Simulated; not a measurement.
# AlH$_{4}$NO$_{2}$···H$_{2}$O···HF: what the fields show

Input file:

```
crystal:
  periodic: [false, false, false]
  atoms:
    - { symbol: Al, position_ang: [-0.9228, 0.0091, -0.4291] }
    - { symbol: O, position_ang: [-0.3937, -0.9796, 1.4402] }
    - { symbol: O, position_ang: [-0.963, -1.2292, -1.5096] }
    - { symbol: O, position_ang: [-2.0442, 1.1809, -0.1757] }
    - { symbol: H, position_ang: [1.7173, 0.3495, 0.5034] }
    - { symbol: "N", position_ang: [1.1198, 0.9149, -0.5487] }
    - { symbol: H, position_ang: [0.8298, -0.679, 1.6034] }
    - { symbol: F, position_ang: [1.9635, -0.2881, 1.4982] }
    - { symbol: H, position_ang: [-0.4068, -1.9245, 1.3122] }
    - { symbol: H, position_ang: [-1.1922, -1.7668, -2.2498] }
    - { symbol: H, position_ang: [-2.4968, 1.8163, 0.354] }
    - { symbol: H, position_ang: [1.6443, 0.6803, -1.3788] }
    - { symbol: H, position_ang: [1.1449, 1.9161, -0.4198] }
basis:
  gaussian: { orbitals: cc-pVDZ }
hamiltonian:
  xc: b3lyp
relax:
  f_tol: 0.15
  max_steps: 25
  restrain:
    - { distance: [0, 5], at: 1.92, k: 30.0 }
    - { distance: [4, 7], at: 0.88, k: 30.0 }
    - { distance: [6, 1], at: 0.97, k: 30.0 }
    - { distance: [0, 1], at: 3.17, k: 30.0 }
    - { distance: [4, 5], at: 2.32, k: 30.0 }
    - { distance: [6, 7], at: 2.18, k: 30.0 }
output:
  orbitals: {}
```

Launched as:

```sh
dft run input.yaml --threads 4 --pin off --max-ram 5120MiB --backend cpu --events-out ev --progress --plain --runs-dir out
```

The fields are those of the run's last geometry, not of the input's.

Not at a stationary point (largest force 1.5 eV/Å).

Theory: RKS B3LYP/cc-pVDZ.

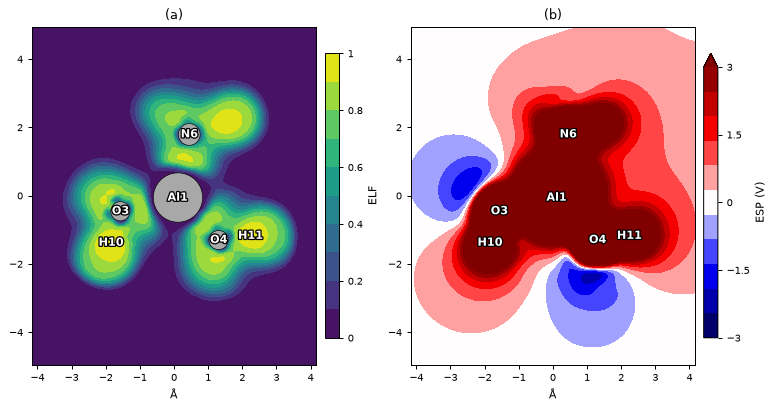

Figure 1. (a) electron localisation function; (b) molecular electrostatic potential on the plane of atoms O3, Al1 and O4. Grey discs cover the atomic cores in the ELF map.

Read the bonding off the picture.

Answer.
- The plane passes through Al, O, N and H nuclei.
- Al–O (1.72 Å): the ELF peaks at about 0.85 in the valence shell of O, 0.6 Å from its nucleus, and is about 0.35 at the midpoint.
- Al–N (1.88 Å): the ELF peaks at about 0.90 in the valence shell of N, 0.7 Å from its nucleus, and is about 0.70 at the midpoint.
- O–H (0.96 Å): the ELF climbs to about 1 towards the hydrogen, as it does in any bond to H (a covalent bond by its length).
- The ELF also peaks beside O4 and O3, away from the bonds: lone-pair regions.
- Outside the dense part of the complex the potential is most negative (−2.3 V) near O4.

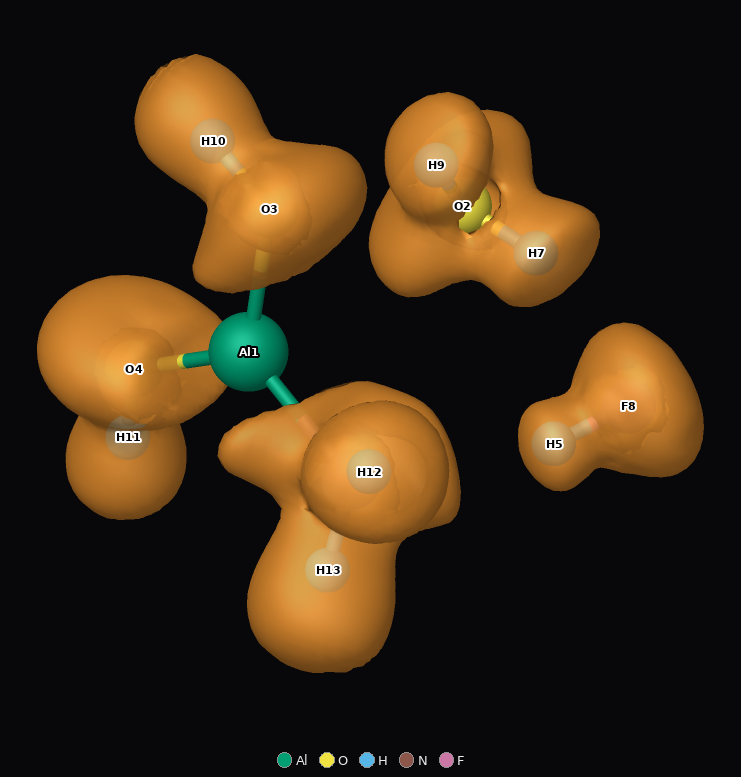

Figure 2. Isosurface of the electron localisation function at 0.75 (orange), seen at a tilt. Only the valence region is drawn (cores and ρ < 0.01 e/Å³ removed).

What do the ELF domains correspond to?

Answer. The ELF exceeds this value in one joined region spread over several atoms (F, H), in which their bonds and any lone pairs are merged, one joined region spread over several atoms (H, N), in which their bonds and any lone pairs are merged and three joined regions spread over several atoms (H, O), in which their bonds and any lone pairs are merged. Along the contacts the grid gives the following. N6···H5 (2.31 Å): the ELF dips to about 0.05 between them; a closed-shell contact with the geometry of a hydrogen bond.

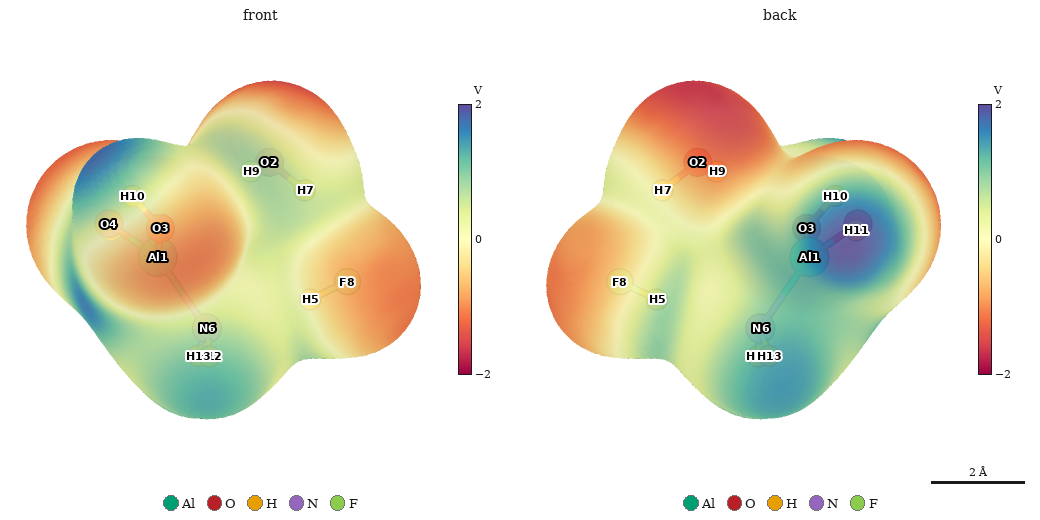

Figure 3. The molecular electrostatic potential painted on the density surface at 0.001 e/bohr³, seen from the front and from behind; the colour scale runs from red (negative) to blue (positive).

Where is the surface potential most negative and most positive?

Answer. The most negative region (about −1.6 V) lies over O2, the most positive (about +1.9 V) over H11. O2 is a likely acceptor of a hydrogen bond.

Timing: the B3LYP/cc-pVDZ relaxation behind this (13 atoms in its input) took 50 s (wall time) on 4 threads of Arm Neoverse N1, with a peak memory of 0.31 GiB. The host was shared, so the time is rough. The program was a development build.
